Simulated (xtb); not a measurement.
**B2SiH3OF (SMILES FB1BO[SiH2]1) at 3 levels**

We compute a comparison of 3 runs (GFN-FF, GFN2-xTB, GFN1-xTB) of B2SiH3OF. 

Program for the calculation: xtb 6.7.1.

4 further runs of the same task are left out: 2 that didn't finish, 2 set aside as unsound or not needed.

### Step 1. The system as given

B2SiH3OF has 8 atoms, charge 0, and is taken as a singlet. As SMILES, `FB1BO[SiH2]1`. Geometry: relaxed at PBE0-D4/def2-TZVP.

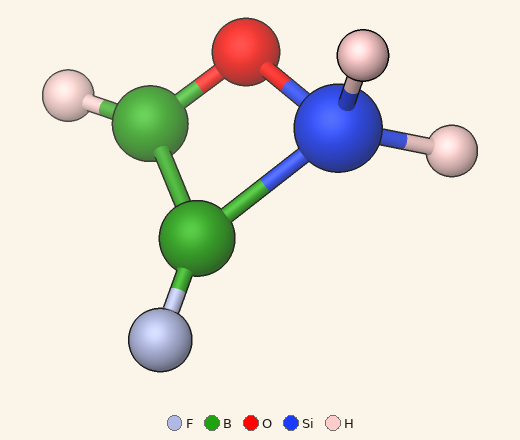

The structure, seen from a chosen angle (fluorine light blue, boron green, oxygen red, silicon blue, hydrogen pink).

### Step 2. Energy and gradient at GFN-FF (run 1)

Input file .CHRG:

```
0
```

Input file .UHF:

```
0
```

Input file struc.xyz:

```xyz
8

F     -0.634600    -0.912100     2.235600
B     -0.229200    -0.367200     1.119900
B      0.848600     0.890900     0.568500
O      0.644400     0.766700    -0.775900
Si    -0.499600    -0.513000    -0.897400
H      1.607300     1.712300     0.996800
H     -1.722100    -0.018900    -1.588700
H      0.077300    -1.615700    -1.714600
```

Started as:

```console
xtb struc.xyz --grad --gff | tee run.log
```

The log of the run:

```text
* xtb version 6.7.1
[...]
         ::                     SUMMARY                     ::
         :::::::::::::::::::::::::::::::::::::::::::::::::::::
         :: total energy              -0.870797806581 Eh    ::
         :: gradient norm              0.087329064318 Eh/a0 ::
         ::.................................................::
         :: bond energy               -0.863474693233 Eh    ::
         :: angle energy               0.034923698011 Eh    ::
         :: torsion energy             0.000390983072 Eh    ::
         :: repulsion energy           0.028387085107 Eh    ::
         :: electrostat energy        -0.069115125922 Eh    ::
         :: dispersion energy         -0.002962976716 Eh    ::
         :: HB energy                  0.000000000000 Eh    ::
         :: XB energy                  0.000000000000 Eh    ::
         :: bonded atm energy          0.001053223100 Eh    ::
         :: external energy            0.000000000000 Eh    ::
         :: add. restraining           0.000000000000 Eh    ::
         :: total charge              -0.000000000000 e     ::
[...]
molecular dipole:
                 x           y           z       tot (Debye)
 q only:       -0.074      -0.023      -0.761       1.945
           -------------------------------------------------
          | TOTAL ENERGY               -0.870797806581 Eh   |
          | GRADIENT NORM               0.087329064318 Eh/α |
           -------------------------------------------------
########################################################################
[WARNING] Runtime exception occurred
-1- gfnff_setup: Could not read topology file.
########################################################################
[...]
```

Standard error:

```text
normal termination of xtb
```

It took 0.018 s on 1 thread of Arm Neoverse V1, shared host.

### Step 3. The energy at GFN2-xTB (run 2)

Input file in.coord:

```
$coord angs
    -0.6346000    -0.9121000     2.2356000  F
    -0.2292000    -0.3672000     1.1199000  B
     0.8486000     0.8909000     0.5685000  B
     0.6444000     0.7667000    -0.7759000  O
    -0.4996000    -0.5130000    -0.8974000  Si
     1.6073000     1.7123000     0.9968000  H
    -1.7221000    -0.0189000    -1.5887000  H
     0.0773000    -1.6157000    -1.7146000  H
$end
```

Started as:

```console
xtb in.coord --chrg 0 -u 0 --scc --dipole --molden > in.out
```

The log of the run, cut to the lines that bear on the results:

```text
* xtb version 6.7.1
[...]
          :  # basis functions                  29          :
[...]
          :  # electrons                        26          :
[...]
          :  Hamiltonian                  GFN2-xTB          :
[...]
          :  net charge                          0          :
          :  unpaired electrons                  0          :
[...]
   *** convergence criteria satisfied after 14 iterations ***
[...]
         ::                     SUMMARY                     ::
         :::::::::::::::::::::::::::::::::::::::::::::::::::::
         :: total energy             -14.576237044383 Eh    ::
         :: gradient norm              0.042193136329 Eh/a0 ::
         :: HOMO-LUMO gap              1.866691838170 eV    ::
         ::.................................................::
         :: SCC energy               -14.645432423813 Eh    ::
         :: -> isotropic ES            0.073775427983 Eh    ::
         :: -> anisotropic ES          0.000807528107 Eh    ::
         :: -> anisotropic XC         -0.005745854569 Eh    ::
         :: -> dispersion             -0.003971535644 Eh    ::
         :: repulsion energy           0.069195379431 Eh    ::
         :: add. restraining           0.000000000000 Eh    ::
         :: total charge               0.000000000000 e     ::
         :::::::::::::::::::::::::::::::::::::::::::::::::::::
[...]
        13        2.0000           -0.3572519              -9.7213 (HOMO)
        14                         -0.2886523              -7.8546 (LUMO)
[...]
molecular dipole:
                 x           y           z       tot (Debye)
 q only:       -0.439      -0.492      -0.047
   full:       -0.280      -0.309      -0.086       1.082
molecular quadrupole (traceless):
[...]
          | TOTAL ENERGY              -14.576237044383 Eh   |
          | GRADIENT NORM               0.042193136329 Eh/α |
          | HOMO-LUMO GAP               1.866691838170 eV   |
           -------------------------------------------------
[...]
```

Standard error:

```text
normal termination of xtb
```

It took 0.026 s on 1 thread of Arm Neoverse V1, shared host.

### Step 4. Energy and forces at GFN1-xTB (run 3)

Input file input.xyz:

```xyz
8
B2FH3OSi
F     -0.634600    -0.912100     2.235600
B     -0.229200    -0.367200     1.119900
B      0.848600     0.890900     0.568500
O      0.644400     0.766700    -0.775900
Si    -0.499600    -0.513000    -0.897400
H      1.607300     1.712300     0.996800
H     -1.722100    -0.018900    -1.588700
H      0.077300    -1.615700    -1.714600
```

Started as:

```console
xtb input.xyz --grad --gfn1 --json > xtb.out 2> xtb.err
```

The log of the run:

```text
* xtb version 6.7.1
[...]
[WARNING] Please study the warnings concerning your input carefully
-1- prog_main_parseArguments: The use of '--gfn1' is discouraged, please use '--gfn 1' next time
########################################################################
[...]
          :  # basis functions                  32          :
[...]
          :  # electrons                        26          :
[...]
          :  Hamiltonian                  GFN1-xTB          :
[...]
          :  net charge                          0          :
          :  unpaired electrons                  0          :
[...]
   *** convergence criteria satisfied after 10 iterations ***
[...]
         ::                     SUMMARY                     ::
         :::::::::::::::::::::::::::::::::::::::::::::::::::::
         :: total energy             -16.200216300442 Eh    ::
         :: gradient norm              0.071924126984 Eh/a0 ::
         :: HOMO-LUMO gap              1.737065914697 eV    ::
         ::.................................................::
         :: SCC energy               -16.289588466083 Eh    ::
         :: -> electrostatic           0.050131064498 Eh    ::
         :: repulsion energy           0.091588631348 Eh    ::
         :: dispersion energy         -0.002216465707 Eh    ::
         :: halogen bond corr.         0.000000000000 Eh    ::
         :: add. restraining           0.000000000000 Eh    ::
         :: total charge              -0.000000000000 e     ::
         :::::::::::::::::::::::::::::::::::::::::::::::::::::
[...]
        13        2.0000           -0.3834148             -10.4332 (HOMO)
        14                         -0.3195788              -8.6962 (LUMO)
[...]
     #   Z sym  total        # sym  WBO       # sym  WBO       # sym  WBO
 ---------------------------------------------------------------------------
     1   9      1.185 --     2      1.095
     2   5      3.035 --     1      1.095     5      0.923     3      0.880
     3   5      3.115 --     4      1.125     6      0.940     2      0.880
                             5      0.134
     4   8      2.357 --     5      1.147     3      1.125
     5  14      4.121 --     4      1.147     7      0.927     8      0.927
                             2      0.923     3      0.134
     6   1      1.004 --     3      0.940
     7   1      0.996 --     5      0.927
     8   1      0.996 --     5      0.927
 ---------------------------------------------------------------------------
[...]
          | TOTAL ENERGY              -16.200216300442 Eh   |
          | GRADIENT NORM               0.071924126984 Eh/α |
          | HOMO-LUMO GAP               1.737065914697 eV   |
           -------------------------------------------------
[...]
```

Standard error:

```text
normal termination of xtb
```

Run time: 0.026 s. Hardware: 1 thread of Arm Neoverse V1, shared host.

### Step 5. Overview of the runs

| run | level | task | energy (Eh) | dipole moment (D) | dispersion energy (kJ/mol) | largest force (eV/Å) | wall time |
| --- | --- | --- | --- | --- | --- | --- | --- |
| 1 | GFN-FF | gradient | -0.870798 | 1.95 | -7.78 | 2.440 | 0.018 s |
| 2 | GFN2-xTB | energy | -14.576237 | 1.08 | -10.43 | – | 0.026 s |
| 3 | GFN1-xTB | gradient | -16.200216 | 0.66 | -5.82 | 2.395 | 0.026 s |

### Step 6. Results

| quantity | value |
| --- | --- |
| run 3: total energy | -16.20022 Eh |
| run 3: dipole moment | 0.66 D |
| run 3: HOMO energy | -10.43 eV |
| run 3: LUMO energy | -8.70 eV |
| run 3: HOMO–LUMO gap | 1.74 eV |
| run 3: dispersion energy | -5.82 kJ/mol |
| run 3: largest force on an atom | 2.395 eV/Å |

**Reading.** The dipole moment (its size) runs from 0.66 D (GFN1-xTB) to 1.95 D (GFN-FF). Force-field and semi-empirical energies have zeros of their own, so their totals don't compare. All runs together took 0.07 s, the longest 0.026 s.
